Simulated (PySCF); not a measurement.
| atom | x (Å) | y (Å) | z (Å) |
| --- | --- | --- | --- |
| C | 1.5351 | -0.0343 | -1.1165 |
| N | 0.9152 | 0.2814 | -0.1170 |
| C | -0.3841 | 0.7314 | 0.1113 |
| C | -1.1548 | -0.3692 | 0.8891 |
| O | -0.7964 | 1.8612 | -0.0549 |
| H | 0.9954 | -0.0642 | -2.0655 |
| H | 2.5867 | -0.4055 | -0.9722 |
| H | -0.8880 | -1.3112 | 0.4614 |
| H | -0.9144 | -0.2995 | 1.9379 |
| H | -2.2238 | -0.1799 | 0.7756 |

Geometry: GFN2-xTB, MD frame at 250 fs, 200 K.

Computed with PBE0/pcSseg-1, SCF density, gas phase, non-relativistic (PySCF).

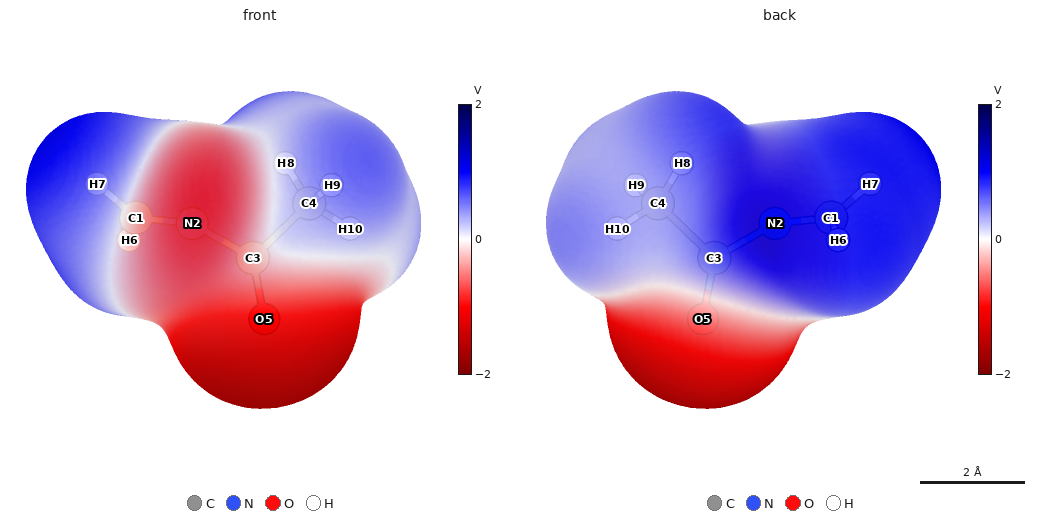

C3H5NO. The electrostatic potential painted on the density surface at 0.001 e/bohr³, seen from the front and from behind; red is negative and blue positive.

Where is the surface potential most negative and most positive?

Answer. The most negative region (about −1.7 V, or −39 kcal/mol for a unit charge) lies over O5, the most positive (about +1.1 V, or +25 kcal/mol for a unit charge) over C1, C3, H6 and H7. O5 is a likely acceptor of a hydrogen bond.

How polar is the molecule by this calculation?

Answer. Its dipole moment is 3.47 D.

Time and hardware: the PBE0/pcSseg-1 NMR shielding run behind this (10 atoms in its input) took 12 s of wall time on one thread of Arm Neoverse V1, with a peak memory of 0.5 GiB. The host was shared with other jobs, which can slow a run.
